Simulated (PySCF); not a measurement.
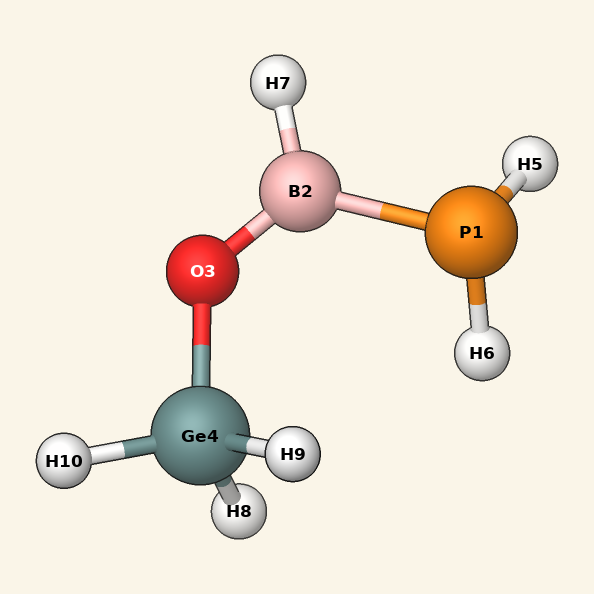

The computed structure is the end point of a PBE0-D3(BJ)/def2-SVP optimisation. No frequency run is at hand to confirm it as a minimum. Properties computed with B3LYP/pcJ-1 (pcSseg-1 on Ge) indirect spin-spin coupling, non-relativistic, gas phase (PySCF 2.14.0). Isotopes: 11B, 1H, 17O, 31P.

Give the spin–spin coupling constants of these pairs, with the number of bonds between them: P1/B2, P1/H6, P1/H5, B2/H7, B2/O3, P1/H7, P1/O3, B2/H5, B2/H6, B2/H10, B2/H9.

```json
{"pair": "P1, B2", "bonds apart": "1", "J (Hz)": "27.8"}
{"pair": "P1, H6", "bonds apart": "1", "J (Hz)": "187.8"}
{"pair": "P1, H5", "bonds apart": "1", "J (Hz)": "215.3"}
{"pair": "B2, H7", "bonds apart": "1", "J (Hz)": "165.3"}
{"pair": "B2, O3", "bonds apart": "1", "J (Hz)": "−0.8"}
{"pair": "P1, H7", "bonds apart": "2", "J (Hz)": "52.4"}
{"pair": "P1, O3", "bonds apart": "2", "J (Hz)": "9.3"}
{"pair": "B2, H5", "bonds apart": "2", "J (Hz)": "−3.1"}
{"pair": "B2, H6", "bonds apart": "2", "J (Hz)": "−4.1"}
{"pair": "B2, H10", "bonds apart": "3", "J (Hz)": "5.0"}
{"pair": "B2, H9", "bonds apart": "3", "J (Hz)": "0.7"}
```

Timing: the PySCF run behind this (10 atoms in its input) needed 30 s on one thread (processor not recorded).
